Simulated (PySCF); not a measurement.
CHBrClF: NMR shielding calculation

System: CHBrClF (fluorochlorobromomethane), SMILES F[C@@H](Cl)Br.
Method: GIAO KT2/pcSseg-1 NMR shielding, non-relativistic, gas phase (PySCF 2.14.0).

The geometry comes from this level: GFN2-xTB, MD frame at 5100 fs, 300 K. Figures and captions count atoms from 1; the log counts them from 0 in places.

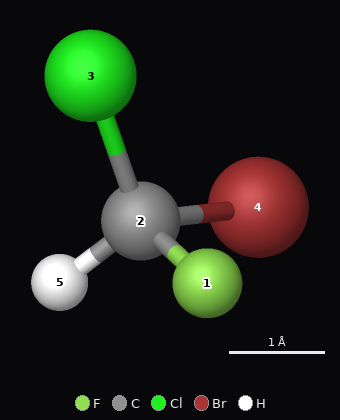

Fig. 1: The structure (ball-and-stick view, seen at a tilt; atoms are numbered from 1 in the order of the input).

## Input file
```
{"job": {"kind": "nmr", "xc": "KT2", "basis": "pcSseg-1", "pop": false}, "charge": 0, "multiplicity": 1}
F      4.339969     1.779202    -2.609067
C      4.824112     0.567941    -2.328665
Cl     5.535166    -0.053796    -3.843011
Br     6.066755     0.872466    -0.812448
H      3.996127    -0.079858    -1.923028
```

The first line tells a small driver script what to run in PySCF; the rest is the geometry in Å.

Hardware: 1 CPU thread, shared host.

Launched with:
```bash
OMP_NUM_THREADS=1 python <driver script> task.json out
```

## Output
```
coarse grid: 26600 points
cycle   1  E = -3187.6081784633  dE = -7.617e-01  |g| = 7.990e-01  |ddm| = 2.056e+00
cycle   2  E = -3187.3202183997  dE =  2.880e-01  |g| = 1.434e+00  |ddm| = 1.239e+00
cycle   3  E = -3187.6805636882  dE = -3.603e-01  |g| = 1.875e-01  |ddm| = 9.655e-01
cycle   4  E = -3187.6865855537  dE = -6.022e-03  |g| = 6.118e-02  |ddm| = 1.671e-01
cycle   5  E = -3187.6873615294  dE = -7.760e-04  |g| = 2.308e-02  |ddm| = 9.064e-02
cycle   6  E = -3187.6874976912  dE = -1.362e-04  |g| = 7.082e-03  |ddm| = 3.241e-02
cycle   7  E = -3187.6875083098  dE = -1.062e-05  |g| = 1.950e-03  |ddm| = 8.181e-03
cycle   8  E = -3187.6875092816  dE = -9.719e-07  |g| = 5.938e-04  |ddm| = 2.913e-03
final grid: 53008 points
cycle   9  E = -3187.6875444811  dE =  6.595e-08  |g| = 8.115e-04  |ddm| = 1.266e-03
cycle  10  E = -3187.6875441453  dE =  3.358e-07  |g| = 1.414e-03  |ddm| = 1.883e-03
cycle  11  E = -3187.6875445986  dE = -4.533e-07  |g| = 2.616e-04  |ddm| = 1.264e-03
cycle  12  E = -3187.6875446117  dE = -1.304e-08  |g| = 2.834e-05  |ddm| = 2.457e-04
cycle  13  E = -3187.6875446119  dE = -2.174e-10  |g| = 2.938e-06  |ddm| = 3.621e-05
```

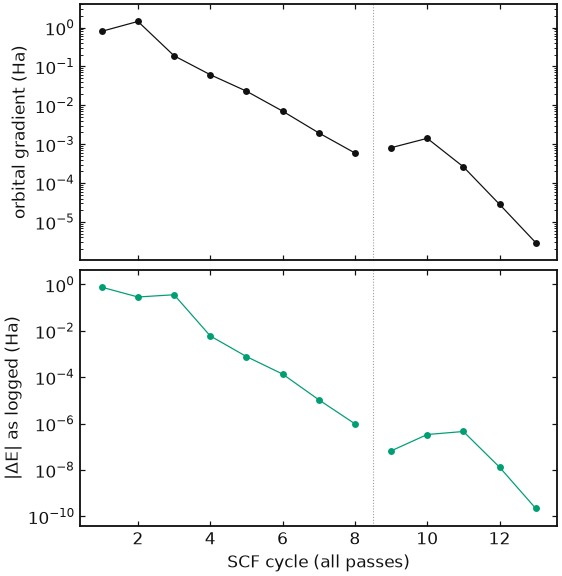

Fig. 2: Convergence of the self-consistent field: orbital gradient and size of the energy change against the SCF cycle. The dotted line marks the change from a coarse to the final integration grid. The first 8 cycles use a coarse grid, the final grid takes over at cycle 9, and the field converges after 13 cycles in all.

```
converged SCF energy = -3187.6875446119

GIAO shielding tensors (ppm)
atom      isotropic    diamagn.    paramagn.     s11        s22        s33       span
  0 F      200.964     472.801    -271.837     66.717    261.724    274.450    207.733
  1 C       48.304     245.882    -197.579      5.757     61.402     77.752     71.995
  2 Cl     519.106    1143.019    -623.913    184.778    428.566    943.974    759.195
  3 Br    1491.175    3121.297   -1630.122    545.759   1078.061   2849.706   2303.947
  4 H       22.356      28.146      -5.790     17.945     22.326     26.798      8.853
```

## Results in brief

| quantity | value |
| --- | --- |
| outcome | converged |
| total energy | −3187.687545 hartree |
| HOMO | −7.40 eV |
| LUMO | −2.56 eV |
| dipole moment | 1.29 D |
| isotropic shielding, F | 201.0 ppm |
| isotropic shielding, C | 48.3 ppm |
| isotropic shielding, Cl | 519.1 ppm |
| isotropic shielding, Br | 1491.2 ppm |
| isotropic shielding, H | 22.4 ppm |
| wall time | 11 s |
| peak memory | 0.47 GiB |

## Notes

Spin–orbit coupling is left out, which matters for the heavy atoms.

Hardware used: one thread of Arm Neoverse N1. The machine was shared with other jobs.
